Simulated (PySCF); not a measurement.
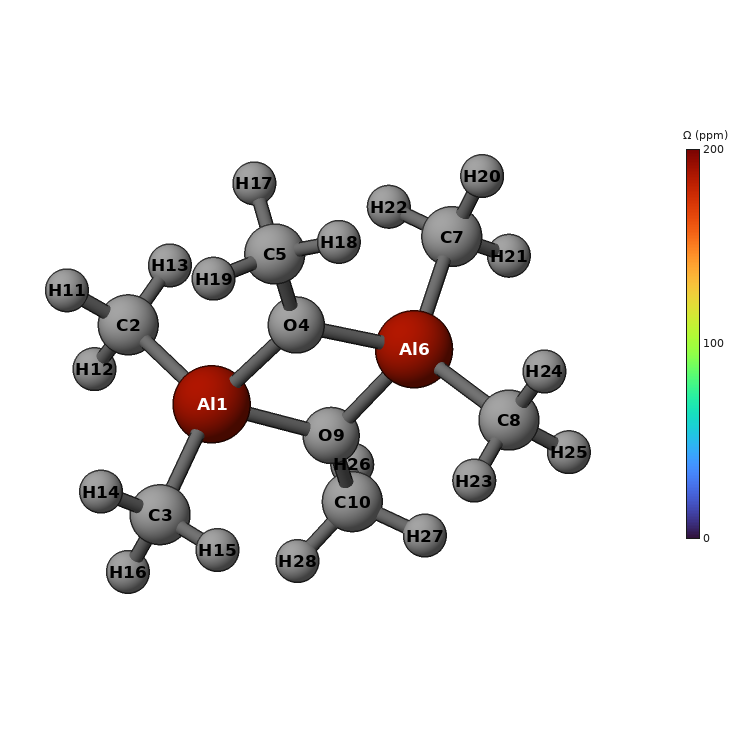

The Al atoms are coloured by the span of their shielding tensor. The computed structure is the end point of a PBE0-D3(BJ)/def2-SVP optimisation. No frequency run is at hand to confirm it as a minimum. Properties computed with GIAO B3LYP/pcSseg-1 (pcSseg-2 on Al) NMR shielding, non-relativistic, gas phase (PySCF 2.14.0). Principal shieldings σ11 ≤ σ22 ≤ σ33, span Ω = σ33 − σ11, skew κ = 3(σiso − σ22)/Ω.

Give the shielding tensors of the Al atoms.

| atom | σ11 | σ22 | σ33 | σiso | Ω | κ |
| --- | --- | --- | --- | --- | --- | --- |
| Al1 | 320.8 | 349.5 | 508.8 | 393.0 | 188.0 | 0.69 |
| Al6 | 321.1 | 349.5 | 508.1 | 392.9 | 187.0 | 0.70 |

Shieldings and span in ppm.

The B3LYP/pcSseg-1 Al:pcSseg-2 NMR shielding run behind this (28 atoms in its input) took 42 s of wall time on 2 threads of Intel Xeon 6975P-C, with a peak memory of 2.3 GiB. The host was shared, so the time is rough.
